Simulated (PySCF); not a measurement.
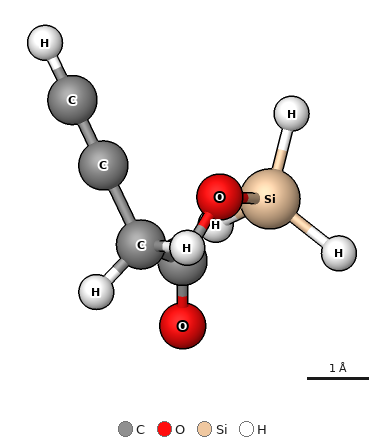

Figure 1. The structure as given in the input (ball-and-stick view, seen at a tilt).

**Spin–spin coupling calculation of C₄H₆O₂Si**

- system: C₄H₆O₂Si
- method: PBE/6-31G* indirect spin-spin coupling, non-relativistic, IEF-PCM chloroform (PySCF 2.14.0)

The geometry comes from this level: GFN2-xTB. It belongs to a series of runs on one base structure; here: solvent chloroform; PBE/6-31G*; aux def2-universal-jkfit.

**Input file**
```
{"job": {"kind": "j", "xc": "PBE", "basis": "6-31G*", "solvent": "chloroform", "scf": {"aux": "def2-universal-jkfit"}}, "charge": 0, "multiplicity": 1}
C      2.491331     1.375482     0.126856
C      1.983932     0.348452    -0.216898
C      1.347838    -0.888055    -0.617028
C     -0.125744    -0.913885    -0.249599
O     -0.696547    -1.896583     0.140294
O     -0.731050     0.246156    -0.423585
Si    -2.345394     0.483001    -0.097107
H      2.947649     2.271929     0.422863
H      1.415163    -0.993664    -1.705203
H      1.839848    -1.746162    -0.152772
H     -3.127038    -0.336556    -1.016224
H     -2.612544     0.141954     1.294050
H     -2.391833     1.908418    -0.384623
```

The first line tells a small driver script what to run in PySCF; the rest is the geometry in Å.

Run on 1 CPU thread, shared host.

Run as:
```bash
OMP_NUM_THREADS=1 python <driver script> task.json out
```

**The program's output**
```
final grid: 111408 points
cycle   1  E = -595.1713086091  dE =  1.056e+00  |g| = 1.062e+00  |ddm| = 3.801e+00
cycle   2  E = -594.3941324998  dE =  7.772e-01  |g| = 2.194e+00  |ddm| = 2.967e+00
cycle   3  E = -595.3429799111  dE = -9.488e-01  |g| = 4.942e-01  |ddm| = 2.359e+00
cycle   4  E = -595.3904059175  dE = -4.743e-02  |g| = 1.678e-01  |ddm| = 5.136e-01
cycle   5  E = -595.3948539712  dE = -4.448e-03  |g| = 6.659e-02  |ddm| = 1.724e-01
cycle   6  E = -595.3957163593  dE = -8.624e-04  |g| = 3.112e-02  |ddm| = 7.339e-02
cycle   7  E = -595.3959497838  dE = -2.334e-04  |g| = 8.028e-03  |ddm| = 2.993e-02
cycle   8  E = -595.3959655517  dE = -1.577e-05  |g| = 1.277e-03  |ddm| = 7.809e-03
cycle   9  E = -595.3959659069  dE = -3.552e-07  |g| = 3.823e-04  |ddm| = 1.533e-03
cycle  10  E = -595.3959659407  dE = -3.375e-08  |g| = 6.833e-05  |ddm| = 4.161e-04
cycle  11  E = -595.3959659417  dE = -9.760e-10  |g| = 3.454e-05  |ddm| = 1.167e-04
cycle  12  E = -595.3959659419  dE = -2.726e-10  |g| = 4.541e-06  |ddm| = 3.417e-05
converged SCF energy = -595.3959659419

Indirect spin-spin couplings (Hz)
  i      j    bonds     total        FC       PSO       DSO        SD
  0 C    1 C    1    181.622   177.633     3.883     0.107         -
  0 C    2 C    2      8.999     9.291    -0.159    -0.133         -
  0 C    3 C    3      3.273     3.290     0.012    -0.029         -
  0 C    4 O    4     -0.165    -0.280     0.072     0.043         -
  0 C    7 H    1    222.986   223.390    -0.995     0.591         -
  0 C    8 H    3      5.364     5.276     0.513    -0.425         -
  0 C    9 H    3      4.941     4.888     0.481    -0.428         -
  1 C    2 C    1     71.622    72.718    -1.351     0.254         -
  1 C    3 C    2     -5.415    -5.394    -0.120     0.099         -
  1 C    4 O    3     -1.296    -1.294    -0.040     0.037         -
  1 C    5 O    3      0.173     0.143     0.079    -0.049         -
  1 C    7 H    2     36.301    33.865     3.622    -1.186         -
  1 C    8 H    2    -12.079   -12.000    -0.050    -0.029         -
  1 C    9 H    2     -8.526    -8.428    -0.038    -0.060         -
  2 C    3 C    1     67.859    68.648    -1.137     0.348         -
  2 C    4 O    2     -2.881    -3.851     0.948     0.023         -
  2 C    5 O    2    -15.956   -16.403     0.469    -0.021         -
  2 C    6 Si   3     -2.273    -2.126    -0.085     0.062    -0.123
  2 C    7 H    3      3.587     3.743     0.312    -0.468         -
  2 C    8 H    1    155.491   153.804     0.682     1.004         -
  2 C    9 H    1    161.271   159.706     0.576     0.989         -
  2 C   12 H    4     -0.363    -0.272     0.148    -0.239         -
  3 C    4 O    1     11.590     0.583    11.148    -0.140         -
  3 C    5 O    1     15.260    10.063     5.407    -0.211         -
  3 C    6 Si   2      1.545     1.445     0.089     0.031    -0.021
  3 C    7 H    4     -2.025    -1.913     0.086    -0.198         -
  3 C    8 H    2     -5.870    -6.091    -0.044     0.265         -
  3 C    9 H    2     -4.381    -4.298    -0.274     0.191         -
  3 C   10 H    3      0.436     0.630    -0.117    -0.077         -
  3 C   11 H    3      0.646     0.836    -0.138    -0.052         -
  3 C   12 H    3      4.990     5.291     0.160    -0.461         -
  4 O    6 Si   3      2.277     1.716     0.353    -0.002     0.210
  4 O    8 H    3     -1.012    -1.205     0.026     0.167         -
  4 O    9 H    3     -0.181    -0.573     0.406    -0.014         -
  4 O   10 H    4     -0.233    -0.286     0.102    -0.048         -
  4 O   11 H    4     -0.363    -0.395     0.104    -0.073         -
  5 O    6 Si   1    -16.030   -13.412    -3.470     0.062     0.790
  5 O    8 H    3      0.795     0.761     0.038    -0.004         -
  5 O    9 H    3     -3.351    -3.533    -0.045     0.227         -
  5 O   10 H    2     -1.625    -1.686    -0.053     0.115         -
  5 O   11 H    2     -1.298    -1.374    -0.049     0.125         -
  5 O   12 H    2    -14.763   -14.736    -0.003    -0.024         -
  6 Si   8 H    4      0.498     0.430    -0.093     0.207    -0.046
  6 Si   9 H    4     -1.181    -1.268    -0.146     0.268    -0.035
  6 Si  10 H    1   -193.735  -194.033     1.272    -0.294    -0.681
  6 Si  11 H    1   -195.889  -196.163     1.266    -0.297    -0.696
  6 Si  12 H    1   -198.638  -199.032     1.335    -0.285    -0.656
  7 H    8 H    4     -3.979    -3.322     0.872    -1.528         -
  7 H    9 H    4     -3.576    -2.904     0.854    -1.526         -
  7 H   10 H    7     -0.477    -0.008     0.354    -0.823         -
  7 H   11 H    7     -0.245    -0.000     0.207    -0.452         -
  8 H    9 H    2    -19.136   -18.419     1.274    -1.990         -
  8 H   10 H    5      0.400     0.573     0.223    -0.396         -
  8 H   12 H    5     -0.335     0.026     0.401    -0.761         -
  9 H   10 H    5     -0.460    -0.034     0.607    -1.033         -
  9 H   11 H    5     -0.209     0.111     0.492    -0.811         -
  9 H   12 H    5     -0.424     0.149     0.677    -1.251         -
 10 H   11 H    2      8.142    10.134     0.122    -2.114         -
 10 H   12 H    2      7.781     9.963     0.182    -2.364         -
 11 H   12 H    2      8.018    10.215     0.176    -2.373         -
```

**Summary**

```csv
quantity,value
outcome,converged
total energy,−595.395966 hartree
HOMO,−6.08 eV
LUMO,−1.01 eV
dipole moment,1.55 D
wall time,16 s
peak memory,0.62 GiB
```

Settings chosen away from the usual ones: solvent chloroform; PBE/6-31G*; aux def2-universal-jkfit.

Hardware used: one thread of Arm Neoverse N1. The machine was shared with other jobs.
